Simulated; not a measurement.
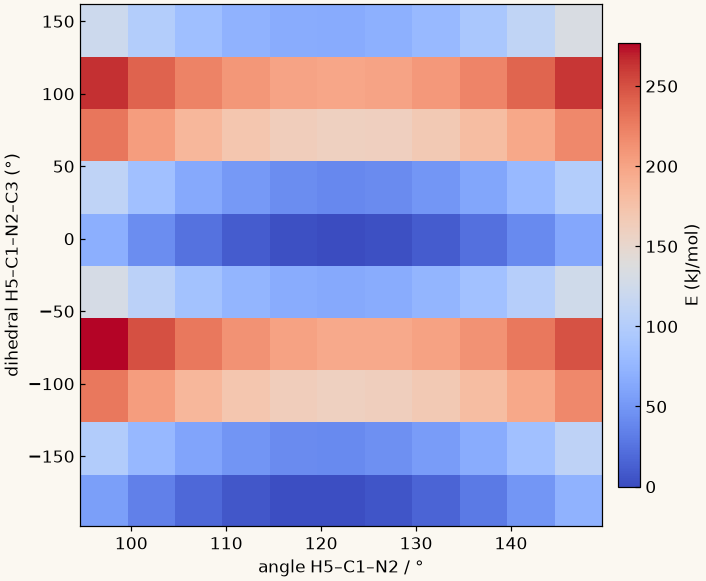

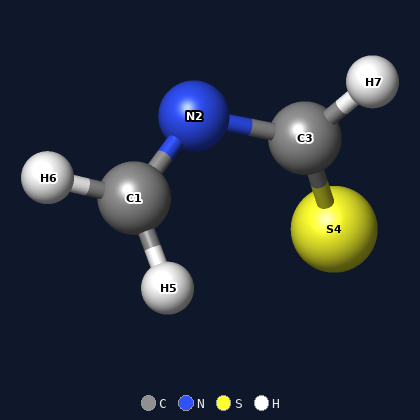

Energy landscape of C₂H₃NS, SMILES C=NC=S. Coordinates scanned: (1) angle H5–C1–N2; (2) dihedral H5–C1–N2–C3. Nothing is relaxed (all other coordinates rigid). The grid has 11 × 10 points. Points are written as (first, second). Energies: kJ/mol, counted from the lowest grid point. Energies and slopes of some neighbouring points disagree (a jump in structure or state, or too coarse a mesh). The restricted reference is unstable at some or all points, so the energies there are unreliable. All numbers below come from RHF-MP2, frozen core/def2-TZVP.

In the figure: one coloured cell a grid point. The second picture is the structure at the lowest point.

**Summarise what can be read from the map.**

The lowest grid point is at (122.1°, 0°). Some other grid points that lie below all their computed neighbours, which need not make them true minima: (122.1°, −180°) (1.6 kJ/mol higher). The highest grid point, (97.1°, −72°), lies 277 kJ/mol above the lowest.

Time for the 110 points that were run: 10 min on 1 thread of Intel(R) Xeon(R) 6975P-C (Granite Rapids) (shared host).
